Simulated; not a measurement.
**Simulated STM of Au(311)**

Wanted: filled- and empty-state images of Au(311).

Method: plane-wave DFT, PBE, built-in PAW, in the first sound run; inputs show where later runs differ.

### 1. Set-up

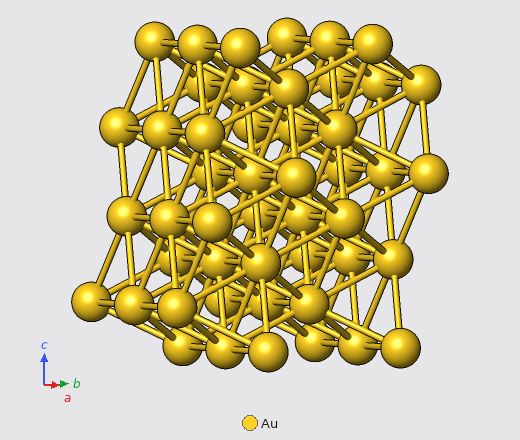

The cell as given, from the side, with the c axis up (gold yellow). 3×2×1 cells are drawn.

The cell holds 8 atoms: 8 Au. Its edges and angles: a = 2.885 Å, b = 4.997 Å, c = 25.611 Å, α = 90.0°, β = 90.0°, γ = 106.8°. Vacuum lies along c.

### 2. Relaxation

The structure is relaxed first, because levels and dipoles at a surface follow the positions of the outer atoms.

The input, input.yaml:

```yaml
crystal:
  lattice:
    - [2.88499567, 0.0, 0.0]
    - [-1.44249783, 4.78422408, 0.0]
    - [0.0, 0.0, 25.6111640011]
  atoms:
    - { symbol: Au, position: [0.81818182, 0.63636364, 0.3318865163] }
    - { symbol: Au, position: [0.09090909, 0.18181818, 0.3799189402] }
    - { symbol: Au, position: [0.36363636, 0.72727273, 0.4279513641] }
    - { symbol: Au, position: [0.63636364, 0.27272727, 0.475983788] }
    - { symbol: Au, position: [0.90909091, 0.81818182, 0.524016212] }
    - { symbol: Au, position: [0.18181818, 0.36363636, 0.5720486359] }
    - { symbol: Au, position: [0.45454545, 0.90909091, 0.6200810598] }
    - { symbol: Au, position: [0.72727273, 0.45454545, 0.6681134837] }
kpoints:
  mp_grid: { grid: [10, 6, 1] }
hamiltonian:
  xc: pbe
scf:
  occupations: { method: fermi_dirac, width: 0.1 }
  convergence: { dr2_threshold: 1.0e-08 }
efield:
  axis: 3
  dipole_correction: true
  ramp_position: 0.97
  ramp_width: 0.06
relax:
  f_tol: 0.015
  max_steps: 90
  constraints: [{ sites: [0, 1] }]
output:
  write_potential: true
  write_density: true
  volumetric_format: npy
```

Run with:

```console
$ dft run input.yaml --threads 4 --pin off --max-ram 6144MiB --backend cpu --events-out ev --progress --plain --runs-dir out
```

Numbers of over 12 decimals in the logs are rounded to 6 here.

The log of the run:

```text
Warning: crystal.symmetry: narrowed to the stabiliser of the k-point mesh — unitary ops 2 → 1; excluded 1 operation that carries a point of the 10×6×1 mesh (shift [0, 0, 0]) off the mesh (the run samples exactly the mesh kpoints.mp_grid names, as under crystal.symmetry.detect: false, and its converged state has the mesh's symmetry, not the crystal's; ε∞, the Born charges and the force constants of a linear response (`dielectric:` by the response, `phonons.method: dfpt`) are averaged over those of the crystal's operations that the state keeps within a tolerance, where `mesh_tensors`, `unaveraged_element` or `gamma_mean_max_change_ev_ang2` stands beside them; [rest of the remark cut]
Engine: dft, aarch64-unknown-linux-gnu
Pseudopotentials: kind: paw
Pseudopotential: Au, paw, valence charge 19, recommended cutoff 420 eV (normal), Au.paw
Functional definition: PBE
  parameter kappa = 0.804
  parameter beta = 0.066725
  exchange = pbe_x(kappa = kappa, mu = beta*pi^2/3)
  correlation = pbe_c(beta = beta)
Crystal: 8 atoms, lattice volume = 353.497 Å³
Basis set: ecut = 420 eV, 6911 PW (Γ), exchange–correlation on 40×72×360 points (8 copies of the dense FFT grid, shifted against one another)
Bands: 92, of which v1, the nominal top of the filled ones, is band 76 counted from 1 (75 counted from 0)
Symmetry: 1 space group operations
k-points: 32 of 60 (time reversal used)
Non-local potential: Au, projectors of the file, l = 0: 3, l = 1: 2, l = 2: 2, l = 3: 1
PAW form: soft (Blöchl's): semilocal exchange-correlation on the pseudo side does not see the compensation charge
PAW one-centre angular grid: Au, 590 points (default); XC on 64 Gauss nodes
Initial density: superposition of atomic densities (neutral atoms: chi_scale 0, normalization atom), corrected by the library's trained network
Initial wavefunctions: pseudopotential atomic-orbital guess
Functional: x = pbe(κ = 0.804, μ = 0.219515), c = pbe(β = 0.066725)
SCF iter   1: F=—  HF=-105192.982924 eV  |F-HF|=—  |Δ(HF+E_count)|=         —  Δρ=2.73e-3  dr2=4.16e-1  ethr=1.77e-3  p=-0.000 e·Å  D=-6.23e-14 V/Å  ΔV_dip=0.00 eV  dr2_dipole=1.12e-8  V_vac-E_F(+/−)=4.59/4.59 eV  ⟨swp⟩=7.2  Hψ=12098  notcnv=0  defer=119
efield: sawtooth ramp at fractional position 0.9700 (set: `efield.ramp_position`, or a place that a band, a saddle search or an elastic batch's reference lends), width 0.0600; the density the first Hamiltonian is built on has a dipole p = -0.000 e·Å; the dipole correction subtracts the counter field D = -6.23e-14 V/Å, which shifts the + side's vacuum level by +0.00 eV against the − side's; the planar-averaged density in the ramp window peaks in size at 8.9e-6 e/Å³
preconditioner: auto → LDOS  [metal: Δε(μ)=0.032 eV  Ē_g=8.955 eV  σ=0.100 eV  W_gap=0.08  n_scr=72 (ndim 8)  ℏωp=18.5 eV  f_vac=0.563  D(μ)=2.70/eV (n_scr^D=8)  β→1.0]
SCF iter   2: F=—  HF=-105192.979726 eV  |F-HF|=—  |Δ(HF+E_count)|=   3.20e-3  Δρ=1.89e-3  dr2=4.66e-2  ethr=2.73e-4  p=-0.000 e·Å  D=-2.04e-5 V/Å  ΔV_dip=0.00 eV  dr2_dipole=1.39e-7  V_vac-E_F(+/−)=5.04/5.04 eV  ⟨swp⟩=2.3  Hψ=4624  notcnv=0  defer=180
SCF iter   3: F=—  HF=-105192.974327 eV  |F-HF|=—  |Δ(HF+E_count)|=   5.40e-3  Δρ=5.73e-4  dr2=2.47e-3  ethr=3.07e-5  p=0.000 e·Å  D=2.68e-6 V/Å  ΔV_dip=-0.00 eV  dr2_dipole=4.79e-9  V_vac-E_F(+/−)=4.95/4.95 eV  ⟨swp⟩=2.0  Hψ=4271  notcnv=0  defer=180
SCF iter   4: F=—  HF=-105192.973976 eV  |F-HF|=—  |Δ(HF+E_count)|=   3.51e-4  Δρ=1.74e-4  dr2=2.45e-4  ethr=1.62e-6  p=-0.000 e·Å  D=-3.61e-6 V/Å  ΔV_dip=0.00 eV  dr2_dipole=1.25e-9  V_vac-E_F(+/−)=4.97/4.97 eV  ⟨swp⟩=2.9  Hψ=5163  notcnv=0  defer=180
SCF iter   5: F=—  HF=-105192.973949 eV  |F-HF|=—  |Δ(HF+E_count)|=   2.69e-5  Δρ=4.43e-5  dr2=8.76e-6  ethr=1.61e-7  p=0.000 e·Å  D=2.89e-7 V/Å  ΔV_dip=-0.00 eV  dr2_dipole=3.33e-10  V_vac-E_F(+/−)=4.97/4.97 eV  ⟨swp⟩=2.5  Hψ=4616  notcnv=0  defer=180
SCF iter   6: F=—  HF=-105192.973944 eV  |F-HF|=—  |Δ(HF+E_count)|=   4.92e-6  Δρ=1.57e-5  dr2=1.13e-6  ethr=5.76e-9  p=-0.000 e·Å  D=-1.29e-7 V/Å  ΔV_dip=0.00 eV  dr2_dipole=5.66e-11  V_vac-E_F(+/−)=4.97/4.97 eV  ⟨swp⟩=2.6  Hψ=5329  notcnv=0  defer=178
SCF iter   7: F=—  HF=-105192.973945 eV  |F-HF|=—  |Δ(HF+E_count)|=   8.92e-7  Δρ=5.00e-6  dr2=9.52e-8  ethr=7.44e-10  p=-0.000 e·Å  D=-1.46e-7 V/Å  ΔV_dip=0.00 eV  dr2_dipole=1.03e-11  V_vac-E_F(+/−)=4.97/4.97 eV  ⟨swp⟩=2.1  Hψ=4224  notcnv=0  defer=178
SCF iter   8: F=—  HF=-105192.973945 eV  |F-HF|=—  |Δ(HF+E_count)|=   1.16e-7  Δρ=1.86e-6  dr2=2.13e-8  ethr=6.58e-12  p=0.000 e·Å  D=9.99e-8 V/Å  ΔV_dip=-0.00 eV  dr2_dipole=8.62e-13  V_vac-E_F(+/−)=4.97/4.97 eV  ⟨swp⟩=10.9  Hψ=21205  notcnv=0
SCF iter   9: F=-105192.973945 eV  HF=-105192.973945 eV  |F-HF|=1.57e-8  |Δ(HF+E_count)|=   1.80e-8  Δρ=5.62e-7  dr2=1.09e-9  ethr=6.58e-12  p=-0.000 e·Å  D=-2.05e-8 V/Å  ΔV_dip=0.00 eV  dr2_dipole=1.80e-13  V_vac-E_F(+/−)=4.97/4.97 eV  ⟨swp⟩=9.7  Hψ=19653  notcnv=0
SCF 1 converged in 9 iterations: F = -105192.973945 eV  dr2 = 1.09e-9
  greatest PAW one-centre occupation: 1.000 electrons in one spin orbital (limit 2), on the Au atom at site 3 (counted from 0), in its partial waves of l = 0
relax step   1: F+E_penalty+E_count = -105192.97394516 eV  Δ(F+E_penalty+E_count) = +0.000e0 eV  max|allowed force component| = 6.905e-1 eV/Å  Δτ_max = 0.0000 Å  (9 SCF iters, accepted)
Initial density: handed on by an earlier stage of this run
Initial wavefunctions: those handed on with the density
iter 1 solved again at ethr=5.67e-5 eV; its pass at ethr=3.10e-3 eV (dr2=8.62e-2 eV) is discarded
SCF iter   1: F=—  HF=-105193.087944 eV  |F-HF|=—  |Δ(HF+E_count)|=         —  Δρ=4.35e-3  dr2=7.55e-2  ethr=5.67e-5  p=-0.000 e·Å  D=-8.60e-7 V/Å  ΔV_dip=0.00 eV  dr2_dipole=2.02e-3  V_vac-E_F(+/−)=4.99/4.99 eV  ⟨swp⟩=2.0  Hψ=11624  notcnv=0  defer=183
efield: sawtooth ramp at fractional position 0.9700 (set: `efield.ramp_position`, or a place that a band, a saddle search or an elastic batch's reference lends), width 0.0600; the density the first Hamiltonian is built on has a dipole p = -0.000 e·Å; the dipole correction subtracts the counter field D = -8.60e-7 V/Å, which shifts the + side's vacuum level by +0.00 eV against the − side's; the planar-averaged density in the ramp window peaks in size at 7.2e-6 e/Å³
preconditioner: auto → LDOS  [metal: Δε(μ)=0.015 eV  Ē_g=9.003 eV  σ=0.100 eV  W_gap=0.04  n_scr=72 (ndim 8)  ℏωp=18.5 eV  f_vac=0.560  D(μ)=2.66/eV (n_scr^D=8)  β→1.0]
[...]
SCF iter   5: F=—  HF=-105193.118423 eV  |F-HF|=—  |Δ(HF+E_count)|=   1.28e-4  Δρ=1.52e-4  dr2=1.51e-4  ethr=5.06e-7  p=0.000 e·Å  D=1.37e-4 V/Å  ΔV_dip=-0.00 eV  dr2_dipole=2.17e-5  V_vac-E_F(+/−)=4.98/4.98 eV  ⟨swp⟩=2.0  Hψ=3794  notcnv=0  defer=182
SCF iter   6: F=—  HF=-105193.118416 eV  |F-HF|=—  |Δ(HF+E_count)|=   7.17e-6  Δρ=3.06e-5  dr2=1.07e-5  ethr=9.91e-8  p=-0.000 e·Å  D=-2.69e-5 V/Å  ΔV_dip=0.00 eV  dr2_dipole=2.78e-6  V_vac-E_F(+/−)=4.98/4.98 eV  ⟨swp⟩=2.1  Hψ=4285  notcnv=0  defer=182
SCF iter   7: F=—  HF=-105193.118403 eV  |F-HF|=—  |Δ(HF+E_count)|=   1.25e-5  Δρ=7.40e-6  dr2=2.84e-7  ethr=7.03e-9  p=-0.000 e·Å  D=-6.90e-5 V/Å  ΔV_dip=0.00 eV  dr2_dipole=4.90e-8  V_vac-E_F(+/−)=4.98/4.98 eV  ⟨swp⟩=2.0  Hψ=4113  notcnv=0  defer=178
SCF iter   8: F=—  HF=-105193.118403 eV  |F-HF|=—  |Δ(HF+E_count)|=   2.07e-7  Δρ=1.95e-6  dr2=1.69e-8  ethr=1.87e-10  p=-0.000 e·Å  D=-6.91e-5 V/Å  ΔV_dip=0.00 eV  dr2_dipole=5.24e-11  V_vac-E_F(+/−)=4.98/4.98 eV  ⟨swp⟩=2.7  Hψ=5799  notcnv=0  defer=178
SCF iter   9: F=-105193.118403 eV  HF=-105193.118403 eV  |F-HF|=4.07e-9  |Δ(HF+E_count)|=   2.81e-8  Δρ=6.04e-7  dr2=1.24e-9  ethr=6.58e-12  p=-0.000 e·Å  D=-6.78e-5 V/Å  ΔV_dip=0.00 eV  dr2_dipole=5.65e-11  V_vac-E_F(+/−)=4.98/4.98 eV  ⟨swp⟩=9.6  Hψ=19607  notcnv=0
SCF 3 converged in 9 iterations: F = -105193.118403 eV  dr2 = 1.24e-9
relax step   3: F+E_penalty+E_count = -105193.11840350 eV  Δ(F+E_penalty+E_count) = -4.644e-2 eV  max|allowed force component| = 9.394e-2 eV/Å  Δτ_max = 0.1843 Å  (9 SCF iters, accepted)
[...]
relax step   4: F+E_penalty+E_count = -105193.12074854 eV  Δ(F+E_penalty+E_count) = -2.345e-3 eV  max|allowed force component| = 2.782e-2 eV/Å  Δτ_max = 0.0633 Å  (8 SCF iters, accepted)
SCF iter   1: F=—  HF=-105193.121091 eV  |F-HF|=—  |Δ(HF+E_count)|=         —  Δρ=3.61e-4  dr2=3.81e-4  ethr=3.73e-6  p=0.000 e·Å  D=1.54e-4 V/Å  ΔV_dip=-0.00 eV  dr2_dipole=8.83e-6  V_vac-E_F(+/−)=4.99/5.00 eV  ⟨swp⟩=2.9  Hψ=6084  notcnv=0  defer=182
efield: sawtooth ramp at fractional position 0.9700 (set: `efield.ramp_position`, or a place that a band, a saddle search or an elastic batch's reference lends), width 0.0600; the density the first Hamiltonian is built on has a dipole p = 0.000 e·Å; the dipole correction subtracts the counter field D = 1.54e-4 V/Å, which shifts the + side's vacuum level by -0.00 eV against the − side's; the planar-averaged density in the ramp window peaks in size at 6.7e-6 e/Å³
preconditioner: auto → LDOS  [metal: Δε(μ)=0.040 eV  Ē_g=8.864 eV  σ=0.100 eV  W_gap=0.10  n_scr=72 (ndim 8)  ℏωp=18.5 eV  f_vac=0.552  D(μ)=2.79/eV (n_scr^D=8)  β→1.0]
SCF iter   2: F=—  HF=-105193.121085 eV  |F-HF|=—  |Δ(HF+E_count)|=   5.61e-6  Δρ=2.32e-4  dr2=4.78e-4  ethr=2.50e-7  p=-0.000 e·Å  D=-3.72e-5 V/Å  ΔV_dip=0.00 eV  dr2_dipole=4.19e-5  V_vac-E_F(+/−)=5.00/4.99 eV  ⟨swp⟩=2.9  Hψ=5932  notcnv=0  defer=182
SCF iter   3: F=—  HF=-105193.120977 eV  |F-HF|=—  |Δ(HF+E_count)|=   1.09e-4  Δρ=4.90e-5  dr2=1.57e-5  ethr=2.50e-7  p=0.000 e·Å  D=2.08e-4 V/Å  ΔV_dip=-0.01 eV  dr2_dipole=4.34e-8  V_vac-E_F(+/−)=4.99/4.99 eV  ⟨swp⟩=2.0  Hψ=4584  notcnv=0  defer=182
SCF iter   4: F=—  HF=-105193.120983 eV  |F-HF|=—  |Δ(HF+E_count)|=   6.78e-6  Δρ=2.25e-5  dr2=3.78e-6  ethr=1.03e-8  p=0.000 e·Å  D=1.49e-4 V/Å  ΔV_dip=-0.00 eV  dr2_dipole=6.75e-9  V_vac-E_F(+/−)=4.99/4.99 eV  ⟨swp⟩=2.7  Hψ=5158  notcnv=0  defer=182
SCF iter   5: F=—  HF=-105193.120967 eV  |F-HF|=—  |Δ(HF+E_count)|=   1.63e-5  Δρ=6.05e-6  dr2=2.10e-7  ethr=2.49e-9  p=0.000 e·Å  D=1.61e-4 V/Å  ΔV_dip=-0.00 eV  dr2_dipole=7.86e-10  V_vac-E_F(+/−)=4.99/4.99 eV  ⟨swp⟩=2.0  Hψ=4210  notcnv=0  defer=182
SCF iter   6: F=—  HF=-105193.120967 eV  |F-HF|=—  |Δ(HF+E_count)|=   3.45e-8  Δρ=1.35e-6  dr2=1.30e-8  ethr=1.38e-10  p=0.000 e·Å  D=1.63e-4 V/Å  ΔV_dip=-0.00 eV  dr2_dipole=1.15e-10  V_vac-E_F(+/−)=4.99/4.99 eV  ⟨swp⟩=2.0  Hψ=4407  notcnv=0  defer=182
SCF iter   7: F=-105193.120967 eV  HF=-105193.120967 eV  |F-HF|=1.86e-9  |Δ(HF+E_count)|=   9.84e-9  Δρ=3.85e-7  dr2=6.68e-10  ethr=6.58e-12  p=0.000 e·Å  D=1.62e-4 V/Å  ΔV_dip=-0.00 eV  dr2_dipole=8.25e-13  V_vac-E_F(+/−)=4.99/4.99 eV  ⟨swp⟩=9.4  Hψ=19411  notcnv=0
SCF 5 converged in 7 iterations: F = -105193.120967 eV  dr2 = 6.68e-10
relax step   5: F+E_penalty+E_count = -105193.12096703 eV  Δ(F+E_penalty+E_count) = -2.185e-4 eV  max|allowed force component| = 6.158e-3 eV/Å  Δτ_max = 0.0169 Å  (7 SCF iters, accepted)
NSCF: frozen V_eff on 32 k-points
the band table was solved once a step of the walk had ended and its energy, with any forces and stress, was formed, with the checks that follow a solve (16370 applications of the Hamiltonian). They found nothing against the state; the energy, forces and stress were not computed again (output.eigenvalues in the input reference)
SCF converged after 7 iterations
Free energy (F): -105193.120967 eV
Harris-Foulkes:  -105193.120967 eV  (|F-HF|=1.86e-9)
Internal energy: -105193.031769 eV  (E = F + TS)
E sigma→0 (E₀):  -105193.076368 eV
Entropy (-TS):   -0.089198 eV (-11.150 meV/atom)
Fermi energy:    4.823621 eV
Dipole field:    D = 0.000163 V/Å  (p = 0.000319 e·Å, saw-weighted, corrected)
Work function:   Φ+ = 4.9902 eV   Φ− = 4.9943 eV
Levels:          The Fermi level and band energies are counted from a zero that moves with the ramp; work functions are not
--- Per-component energies (eV) ---
  E_band       = -3997.111270
  E_kinetic    = 4833.194898
  E_local      = -246795.645227  (includes V_loc(G=0)·N_el)
  E_nonlocal   = 595.607431
  E_hartree    = 121229.696055
  E_xc         = -1818.738899
  E_vxc        = -2194.239807  (∫ρ·V_xc dr)
  E_paw        = -77655.222754  (= ΣΔE_a)
  E_vpaw       = -2895.426988  (= ΣTr[D̂ρ^β])
  E_aug_tail   = 0.011533  (compensation charges beyond the density's cutoff)
  E_efield     = 0.000000  (sawtooth field / dipole correction)
  E_vefield    = -0.004232  (∫n·V_field dr)
  E_ewald      = 94418.065195
  E_smearing   = -0.089198  (= −TS)
  E_closure    = 0.000000  (closes the sum)
  Σ components = -105193.120967   (vs F -105193.120967, Δ=0.00e0)
--- Forces (eV/Å), atoms counted from 1 ---
  atom   1  Au     0.00198558    -0.03796339     0.26237648
  atom   2  Au    -0.00176318     0.03836681    -0.26067003
  atom   3  Au    -0.00003711     0.00022645     0.00076545
  atom   4  Au    -0.00015128    -0.00041380     0.00018393
  atom   5  Au     0.00002032    -0.00009688    -0.00480138
  atom   6  Au     0.00003344    -0.00093851    -0.00113353
  atom   7  Au    -0.00013452     0.00364499     0.00615776
  atom   8  Au     0.00004697    -0.00282453    -0.00286986
  max |Σ_I F_I| component: 8.80e-6 eV/Å
--- Band table (eV; the first three rows and the last of 32) ---
  k-point 0: bands = [... 72 lower, 2.9442, 3.0005, 3.0497, 3.4059, 4.8934, 5.2718, 6.6138, 7.1149, ... 12 higher]
  k-point 1: bands = [... 72 lower, 2.9374, 3.0669, 3.0869, 3.4129, 3.8415, 5.0725, 5.3171, 6.7171, ... 12 higher]
  k-point 2: bands = [... 72 lower, 2.8261, 2.9254, 3.1252, 3.2004, 3.5145, 3.8059, 4.8748, 5.5731, ... 12 higher]
  k-point 31: bands = [... 72 lower, 4.6869, 5.0293, 5.2534, 5.7135, 6.5418, 6.8837, 7.3944, 7.8972, ... 12 higher]
--- Relaxed structure (5 steps of the walk, 5 accepted, 0 SCFs on fresh bases) ---
  F+E_penalty+E_count = -105193.12096703 eV   max|allowed force component| = 6.158e-3 eV/Å
  atoms:
    - { symbol: Au, position: [0.81818182, 0.63636364, 0.331887] }
    - { symbol: Au, position: [0.090909, 0.18181818, 0.3799189402] }
    - { symbol: Au, position: [0.364994, 0.731953, 0.430715] }
    - { symbol: Au, position: [0.634978, 0.271948, 0.482015] }
    - { symbol: Au, position: [0.903798, 0.808910, 0.531831] }
    - { symbol: Au, position: [0.173429, 0.348792, 0.581785] }
    - { symbol: Au, position: [0.452577, 0.907888, 0.636658] }
    - { symbol: Au, position: [0.723868, 0.452398, 0.678534] }
```

Wall time 2.5 min (4 threads of Arm Neoverse V1, shared host); peak memory 1.3 GiB; 10 min of CPU time.

The steps of the relaxation:

```
step  energy less that of the first step (eV)  largest force component (eV/Å)
   1                                   0.0000                          0.6905
   2                                  -0.0980                          0.1652
   3                                  -0.1445                          0.0939
   4                                  -0.1468                          0.0278
   5                                  -0.1470                          0.0062
```

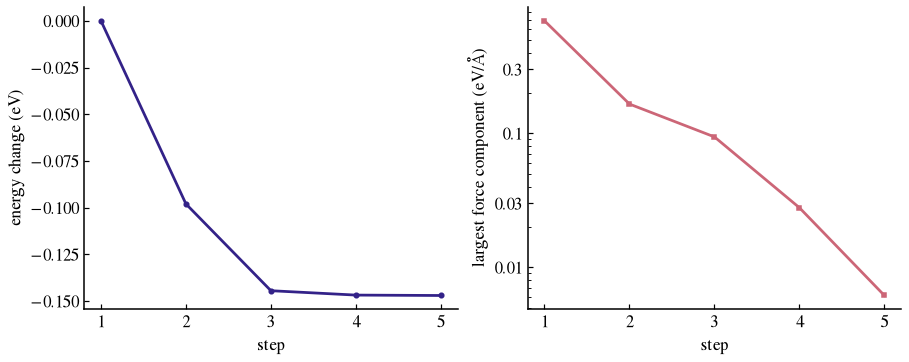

Energy and largest force along the relaxation.

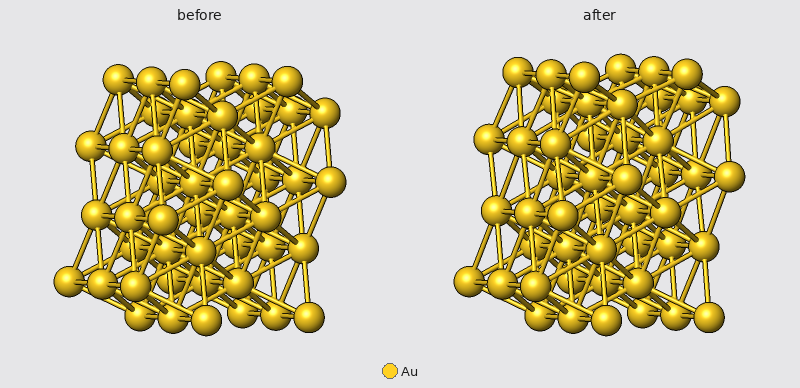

The structure before and after the relaxation, drawn at the same scale.

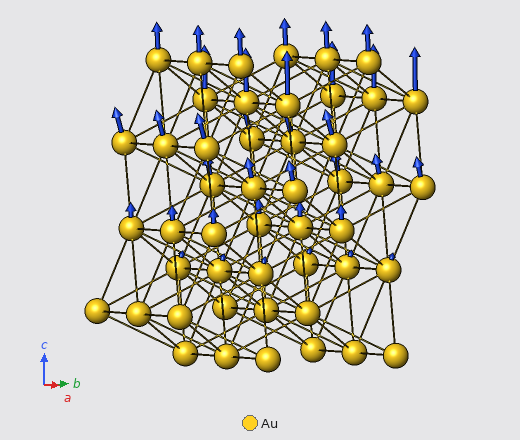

Displacements in the relaxation, exaggerated; the longest in the cell stands for 0.42 Å. 3×2×1 cells are drawn.

The atoms that moved most (Å):

```
atom      dx      dy     dz  length
 Au7  -0.004  -0.006  0.425   0.425
 Au8  -0.007  -0.010  0.267   0.267
 Au6  -0.003  -0.071  0.249   0.259
 Au5  -0.002  -0.044  0.200   0.205
 Au4  -0.003  -0.004  0.154   0.155
 Au3  -0.003   0.022  0.071   0.074
```

This step gave:

| Property | Result |
| --- | --- |
| energy at zero smearing | -105193.0764 eV |
| work function, upper face | 4.990 eV |
| dipole along the normal | 3.19e-4 e·Å |

The relaxation took 5 steps and lowered the energy by 0.15 eV; the largest force on the free atoms ends at 0.0062 eV/Å.

The work function of the upper face is 4.99 eV.

(Part 1 of 3 ends here.)

[Logs are printed without paths, hosts, clocks, repeated set-up lines and the standing remarks that a program may print on its own settings, such as how far it seeks lower states.]

[Hosts, paths, dates, database ids (printed as entryN), source tags and the programs' standing remarks are cut or masked in the printed files.]
